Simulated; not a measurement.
```xyz
11

C     1.5592   -0.4490   -0.5535
F     1.5654   -3.1693    0.3502
F     0.9019   -2.7461   -2.1134
F    -0.7202   -2.1151   -0.2097
Si    0.8329   -2.1303   -0.6318
Si    0.2933    0.9593   -0.4709
H     2.2174   -0.3860    0.3307
H     2.2011   -0.3060   -1.4403
H     1.0060    2.2687   -0.5391
H    -0.4681    0.8800    0.8076
H    -0.6523    0.8566   -1.6198
```

Geometry: r2SCAN-D4/def2-SVP.

Level of theory: isolated molecule in a Gaussian basis; Kohn-Sham density functional theory, functional PBE0.

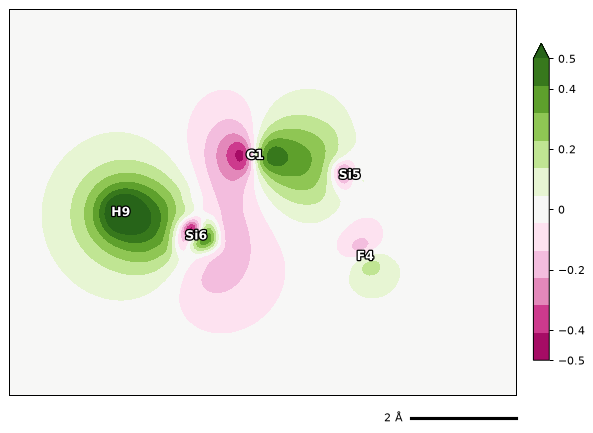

CH5F3Si2 (SMILES F[Si](F)(F)C[SiH3]). The HOMO on the plane of atoms C1, Si6 and H9 (values in Å⁻³ᐟ²; the overall sign is arbitrary).

Describe this orbital and give its energy.

Answer. By Hirshfeld shares it lies mainly on H9 (about 30 %), Si6 (about 30 %), C1 (about 15 %) and Si5 (about 5 %). Its energy is −9.72 eV.

Run time: the run behind this (11 atoms in its input) took 3.9 s (wall time) on 2 threads of Intel Xeon 6975P-C (Granite Rapids). The host was shared, and the program was a development build.
